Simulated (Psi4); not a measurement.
Run report: SiH3 (charge +1), single-point calculation (part 1 of 2)

The run: single-point calculation of SiH3, charge +1. Method and program: CCSD(T)/6-311++G(2d,2p), RHF (Psi4 1.11).

The geometry comes from this level: PBE0-D4/def2-TZVP.

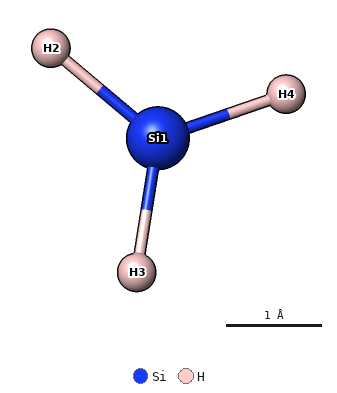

Figure 1. The input geometry (ball-and-stick view, seen at a tilt; atoms are numbered from 1 in the order of the input). Bond lengths as drawn: H–Si 1.47 Å.

The input (job.dat)
```
memory 1.6 GB

molecule {
  1 1
  Si     0.000000     0.000000     0.000000
  H      0.686900     0.675400     1.113000
  H     -0.118400    -1.467200    -0.009900
  H     -0.568500     0.791700    -1.103100
}

set basis 6-311++G(2d,2p)
set reference rhf
set scf_type pk
set freeze_core -2
set screening csam
set basis_guess 3-21G

e_tot, wfn = energy("ccsd(t)", return_wfn=True)
```

Machine: 1 thread of AMD EPYC (Zen 5), 16 GiB of memory available, shared host.

Run as:
```bash
psi4 job.dat job.out -n 1
```

Log
```
Psi4 1.11 release

  //>>>>>>>>>>>>>>>>>>>>>>>>>>>>>>>>>>>//
  //       Guess SCF, 3-21G Basis      //
  //<<<<<<<<<<<<<<<<<<<<<<<<<<<<<<<<<<<//

   => Loading Basis Set <=

    Name: 3-21G
    Role: ORBITAL
    Keyword: BASIS

         ---------------------------------------------------------
                           SCF Castup computation
         ---------------------------------------------------------
                                   SCF
                              RHF Reference
                        1 Threads,   1525 MiB Core
         ---------------------------------------------------------

  ==> Geometry <==

    Molecular point group: c1
    Full point group: C1

    Geometry (in Angstrom), charge = 1, multiplicity = 1:

       Center              X                  Y                   Z               Mass
    ------------   -----------------  -----------------  -----------------  -----------------
         SI           0.000000000000     0.000003251006     0.000000000000    27.976926534650
         H            0.686900000000     0.675403251006     1.113000000000     1.007825032230
         H           -0.118400000000    -1.467196748994    -0.009900000000     1.007825032230
         H           -0.568500000000     0.791703251006    -1.103100000000     1.007825032230

  Running in c1 symmetry.

  Rotational constants: A =      5.14663  B =      5.14616  C =      2.57320 [cm^-1]
  Rotational constants: A = 154292.22853  B = 154278.01600  C =  77142.56097 [MHz]
  Nuclear repulsion =   15.721450087033412

  Charge       = 1
  Multiplicity = 1
  Electrons    = 16
  Nalpha       = 8
  Nbeta        = 8

  ==> Algorithm <==

  SCF Algorithm Type is PK.
  DIIS enabled.
  MOM disabled.
  Fractional occupation disabled.
  Guess Type is SAD.
  Energy threshold   = 1.00e-08
  Density threshold  = 1.00e-08
  Integral threshold = 1.00e-12

  ==> Primary Basis <==

  Basis Set: 3-21G
    Blend: 3-21G
    Number of shells: 13
    Number of basis functions: 19
    Number of Cartesian functions: 19
    Spherical Harmonics?: false
    Max angular momentum: 1

  ==> Integral Setup <==

  Using in-core PK algorithm.
   Calculation information:
      Number of atoms:                   4
      Number of AO shells:              13
      Number of primitives:             24
      Number of atomic orbitals:        19
      Number of basis functions:        19

      Integral cutoff                 1.00e-12
      Number of threads:                 1

  Performing in-core PK
  Using 36290 doubles for integral storage.
  We computed 4186 shell quartets total.
  Whereas there are 4186 unique shell quartets.

  ==> DiskJK: Disk-Based J/K Matrices <==

    J tasked:                  Yes
    K tasked:                  Yes
    wK tasked:                  No
    Memory [MiB]:             1144
    Schwarz Cutoff:          1E-12

  Minimum eigenvalue in the overlap matrix is 5.8362220753E-02.
  Reciprocal condition number of the overlap matrix is 1.8339634977E-02.
    Using symmetric orthogonalization.

  ==> Pre-Iterations <==

  SCF Guess: Superposition of Atomic Densities via on-the-fly atomic UHF (no occupation information).

   -------------------------
    Irrep   Nso     Nmo
   -------------------------
     A         19      19
   -------------------------
    Total      19      19
   -------------------------

  ==> Iterations <==

                        Total Energy        Delta E     RMS |[F,P]|

   @RHF iter SAD:  -288.54176715136794   -2.88542e+02   0.00000e+00
   @RHF iter   1:  -288.77760811613751   -2.35841e-01   7.55643e-03 DIIS/ADIIS
   @RHF iter   2:  -288.79785841774111   -2.02503e-02   1.21248e-03 DIIS/ADIIS
   @RHF iter   3:  -288.79825052848889   -3.92111e-04   1.81569e-04 DIIS/ADIIS
   @RHF iter   4:  -288.79826823824641   -1.77098e-05   3.96050e-05 DIIS
   @RHF iter   5:  -288.79826920635713   -9.68111e-07   3.14234e-06 DIIS
   @RHF iter   6:  -288.79826921075949   -4.40235e-09   2.83723e-07 DIIS
   @RHF iter   7:  -288.79826921079689   -3.74030e-11   2.55857e-08 DIIS
   @RHF iter   8:  -288.79826921079655    3.41061e-13   7.88295e-10 DIIS
  Energy and wave function converged.

  ==> Post-Iterations <==

    Orbital Energies [Eh]
    ---------------------

    Doubly Occupied:

       1A    -68.627835     2A     -6.438346     3A     -4.532114
       4A     -4.532002     5A     -4.532002     6A     -0.996345
       7A     -0.772969     8A     -0.772958

    Virtual:

       9A     -0.254503    10A     -0.056683    11A     -0.031028
      12A     -0.031007    13A      0.156108    14A      0.215885
      15A      0.215888    16A      0.251687    17A      1.006407
      18A      1.090927    19A      1.090931

    Final Occupation by Irrep:
              A
    DOCC [     8 ]
    NA   [     8 ]
    NB   [     8 ]

  @RHF Final Energy:  -288.79826921079655

   => Energetics <=

    Nuclear Repulsion Energy =             15.7214500870334124
    One-Electron Energy =                -426.6302948310319039
    Two-Electron Energy =                 122.1105755332019385
    Total Energy =                       -288.7982692107965477

Computation Completed

  //>>>>>>>>>>>>>>>>>>>>>>>>>>>>>>>>>>>//
  //                SCF                //
  //<<<<<<<<<<<<<<<<<<<<<<<<<<<<<<<<<<<//

   => Loading Basis Set <=

    Name: 6-311++G(2D,2P)
    Role: ORBITAL
    Keyword: BASIS

         ---------------------------------------------------------
                                   SCF
                              RHF Reference
                        1 Threads,   1525 MiB Core
         ---------------------------------------------------------

  ==> Geometry <==

    Molecular point group: c1
    Full point group: C1

    Geometry (in Angstrom), charge = 1, multiplicity = 1:

       Center              X                  Y                   Z               Mass
    ------------   -----------------  -----------------  -----------------  -----------------
         SI           0.000000000000     0.000003251006     0.000000000000    27.976926534650
         H            0.686900000000     0.675403251006     1.113000000000     1.007825032230
         H           -0.118400000000    -1.467196748994    -0.009900000000     1.007825032230
         H           -0.568500000000     0.791703251006    -1.103100000000     1.007825032230

  Running in c1 symmetry.

  Rotational constants: A =      5.14663  B =      5.14616  C =      2.57320 [cm^-1]
  Rotational constants: A = 154292.22853  B = 154278.01600  C =  77142.56097 [MHz]
  Nuclear repulsion =   15.721450087033412

  Charge       = 1
  Multiplicity = 1
  Electrons    = 16
  Nalpha       = 8
  Nbeta        = 8

  ==> Algorithm <==

  SCF Algorithm Type is PK.
  DIIS enabled.
  MOM disabled.
  Fractional occupation disabled.
  Guess Type is SAD.
  Energy threshold   = 1.00e-08
  Density threshold  = 1.00e-08
  Integral threshold = 1.00e-12

  ==> Primary Basis <==

  Basis Set: 6-311++G(2D,2P)
    Blend: 6-311++G(2D,2P)
    Number of shells: 33
    Number of basis functions: 65
    Number of Cartesian functions: 67
    Spherical Harmonics?: true
    Max angular momentum: 2

  Computing basis projection from 3-21G to 6-311++G(2D,2P)

  ==> Integral Setup <==

  Using in-core PK algorithm.
   Calculation information:
      Number of atoms:                   4
      Number of AO shells:              33
      Number of primitives:             50
      Number of atomic orbitals:        67
      Number of basis functions:        65

      Integral cutoff                 1.00e-12
      Number of threads:                 1

  Performing in-core PK
  Using 4603170 doubles for integral storage.
  We computed 157581 shell quartets total.
  Whereas there are 157641 unique shell quartets.

  ==> DiskJK: Disk-Based J/K Matrices <==

    J tasked:                  Yes
    K tasked:                  Yes
    wK tasked:                  No
    Memory [MiB]:             1144
    Schwarz Cutoff:          1E-12

  Minimum eigenvalue in the overlap matrix is 2.6463081890E-03.
  Reciprocal condition number of the overlap matrix is 3.8729707500E-04.
    Using symmetric orthogonalization.

  ==> Pre-Iterations <==

  SCF Guess: Orbitals guess was supplied from a previous computation.

   -------------------------
    Irrep   Nso     Nmo
   -------------------------
     A         65      65
   -------------------------
    Total      65      65
   -------------------------

  ==> Iterations <==

                        Total Energy        Delta E     RMS |[F,P]|

   @RHF iter   0:  -290.16097613163316   -2.90161e+02   5.46092e-02
   @RHF iter   1:  -290.35467497778870   -1.93699e-01   1.41740e-03 DIIS/ADIIS
   @RHF iter   2:  -290.35801040861281   -3.33543e-03   2.53741e-04 DIIS/ADIIS
   @RHF iter   3:  -290.35830458002772   -2.94171e-04   5.36872e-05 DIIS
   @RHF iter   4:  -290.35832261604651   -1.80360e-05   6.78272e-06 DIIS
   @RHF iter   5:  -290.35832288824685   -2.72200e-07   1.55435e-06 DIIS
   @RHF iter   6:  -290.35832290026269   -1.20158e-08   2.04362e-07 DIIS
   @RHF iter   7:  -290.35832290050143   -2.38742e-10   2.04404e-08 DIIS
   @RHF iter   8:  -290.35832290050331   -1.87583e-12   1.16742e-09 DIIS
  Energy and wave function converged.

  ==> Post-Iterations <==

    Orbital Energies [Eh]
    ---------------------

    Doubly Occupied:

       1A    -69.120832     2A     -6.463244     3A     -4.570518
       4A     -4.567056     5A     -4.567056     6A     -0.987049
       7A     -0.774990     8A     -0.774980

    Virtual:
```

Timing: the Psi4 run behind this (4 atoms in its input) took 5.1 s (wall time) on one thread of AMD EPYC 9R45 (Zen 5). The machine was shared with other jobs, which can slow a run.
